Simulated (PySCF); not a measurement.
## Electronic structure of Cl3H6MoO3 (fac-MoCl3(H2O)3) (quartet) in real space

The calculation's input:

```
{"job": {"kind": "hepr", "xc": "PBE0", "basis": {"default": "pcH-1", "Mo": "dyall-v2z", "Cl": "us-pcH-1"}, "rel": "so"}, "charge": 0, "multiplicity": 4}
Mo     0.228428     0.222780     0.222132
Cl    -0.094405    -0.033624     2.577083
O      0.358208     0.272005    -1.999025
H      1.312487     0.111184    -2.125877
H      0.241318     1.225537    -2.167590
Cl     2.575601    -0.121698    -0.056202
O     -1.990890     0.373856     0.309564
H     -2.104326     1.330821     0.155827
H     -2.144494     0.254441     1.265346
Cl    -0.038341     2.571661    -0.129772
O      0.293105    -1.998214     0.378494
H      0.146966    -2.101382     1.338154
H      1.246973    -2.159487     0.254075
```

Launched as:

```sh
OMP_NUM_THREADS=1 python heavy_run.py task.json out
```

Geometry: PBE0-D3(BJ)/def2-SVP.

Theory: PBE0/pcH-1 Mo:dyall-v2z Cl:us-pcH-1, SCF density, gas phase, X2C (PySCF 2.14.0).

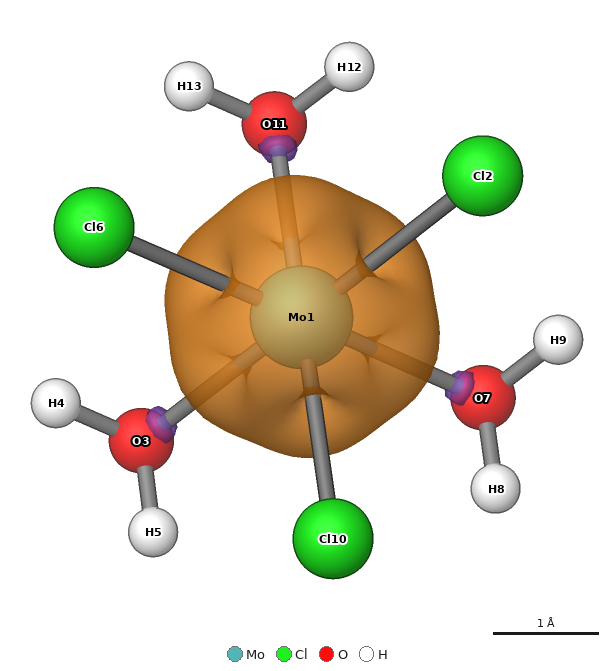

Figure 1. Isosurfaces of the spin density at +0.06 (orange) and −0.06 e/Å³ (purple), seen across its widest extent.

Question: Which atoms carry the spin?

Answer: The unpaired spin (3 electrons) lies mostly on Mo1 (about 2.6), Cl2 (about 0.1), Cl6 (about 0.1) and Cl10 (about 0.1), in electrons by Hirshfeld's partition.

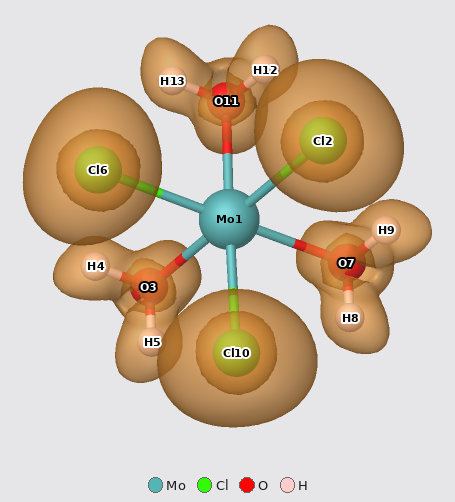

Figure 2. Isosurface of the ELF at 0.75 (orange), seen at a tilt. Only the valence region is drawn (cores and ρ < 0.01 e/Å³ removed).

Question: Where are the electrons localised?

Answer: The surface consists of three regions wrapped around Cl (the valence shell of each) and three joined regions spread over several atoms (H, O), in which their bonds and any lone pairs are merged.


Mo–O (2.23 Å): the ELF peaks at about 0.90 in the valence shell of O, 0.6 Å from its nucleus, and is about 0.10 at the midpoint. Mo–Cl (2.39 Å): the ELF peaks at about 0.85 in the valence shell of Cl, 0.8 Å from its nucleus, and is about 0.35 at the midpoint.

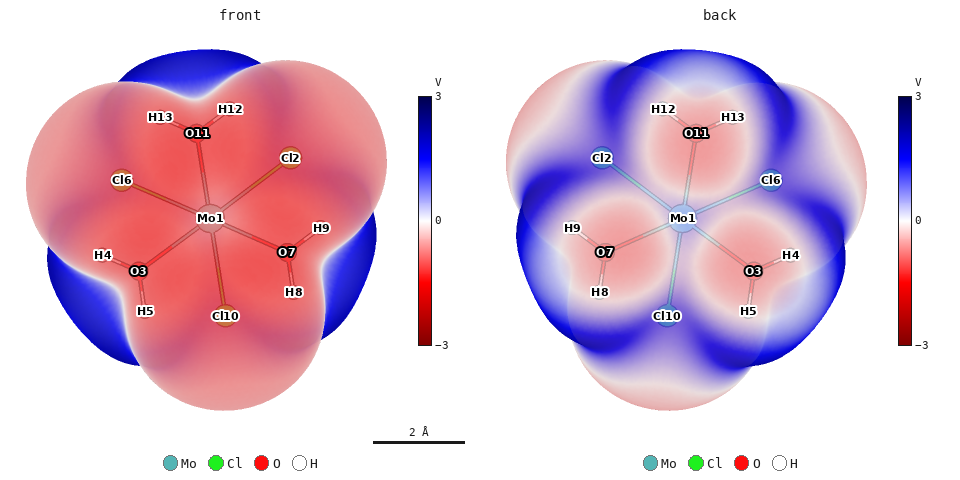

Figure 3. The electrostatic potential painted on the density surface at 0.001 e/bohr³, seen from the front and from behind; red is negative and blue positive.

Question: Where is the surface potential most negative and most positive?

Answer: The most negative region (about −1.2 V, or −28 kcal/mol for a unit charge) lies over Cl2, Cl6 and Cl10, the most positive (about +2.1 V, or +48 kcal/mol for a unit charge) over the H atoms.

Question: What dipole moment does the calculation give?

Answer: Its dipole moment is 4.34 D.

Run time: a run of the PySCF calculation behind this (13 atoms in its input) took 21 min of wall time on one thread of Intel Xeon Platinum 8259CL, with a peak memory of 2 GiB. The host was shared with other jobs.
